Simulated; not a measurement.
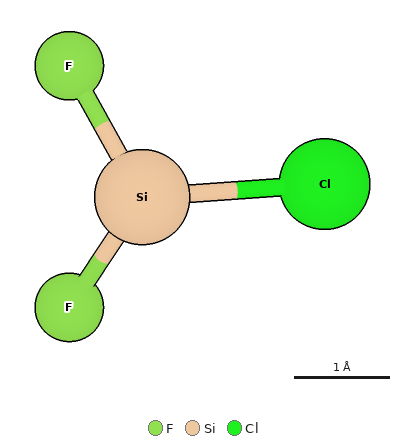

The structure as given in the input (ball-and-stick view, seen at a tilt). Bond lengths as drawn: Cl–Si 2.05 Å and F–Si 1.61 Å.

## SiClF2: single-point calculation

SiClF2, multiplicity 2, computed with PBE/def2-TZVP, UKS.

The geometry was optimised with wB97X-V/def2-SVP.

The program's output:
```
Functional definition: PBE
  name "PBE"
  parameter kappa = 0.804
  parameter beta = 0.06672455060314922
  exchange = pbe_x(kappa = kappa, mu = beta*pi^2/3)
  correlation = pbe_c(beta = beta)
820 factors; their error is unknown
mean field evaluation 1: about -25823.0589 eV, gradient 3.5e1 eV
mean field evaluation 2: about -25806.9360 eV, gradient 8.2e1 eV
mean field evaluation 4: about -25826.4285 eV, gradient 2.3e0 eV
mean field evaluation 8: about -25826.4425 eV, gradient 6.2e-2 eV
mean field evaluation 16: about -25826.4425 eV, gradient 5.7e-5 eV
mean field -25826.44250831 eV, -949.1042563891 hartree, gradient 1.5e-5 eV, S^2 0.751526; 0 other end points of the search recorded, 0 dependent functions left out
reference -25826.44253933 eV, -949.1042575288 hartree; 25, 24 occupied and 111, 112 virtual orbitals, 820 factors
Total energy: -25826.44253933 eV, -949.1042575288 hartree
```

The run was set up as follows.

Input:
```yaml
crystal:
  periodic: [false, false, false]
  atoms:
    - {symbol: F, position_ang: [-0.344429, -0.632267, 1.445898]}
    - {symbol: Si, position_ang: [0.114907, -0.007203, 0.030271]}
    - {symbol: F, position_ang: [-0.032860, 1.595014, 0.159730]}
    - {symbol: Cl, position_ang: [-1.172318, -0.666343, -1.422999]}
basis:
  gaussian:
    orbitals: def2-TZVP
total_charge: 0
magnetization:
  spin_polarized: true
  initial_magnetization: 1
hamiltonian:
  xc: pbe
```

Launch command:
```bash
dft run in.yaml --threads 1 --pin off --max-ram 3480MiB --events-out events.jsonl --progress --plain --runs-dir runs
```

Summary:

| quantity | value |
| --- | --- |
| outcome | converged |
| total energy | −949.104258 hartree |
| basis functions | 136 |
| ⟨S²⟩ | 0.752 |
| SCF solution under orbital rotations | stable |
| hardware | 1 thread of Arm Neoverse V1, 24 GiB of memory available, shared host |
| wall time | 3.9 s |
| peak memory | 0.16 GiB |
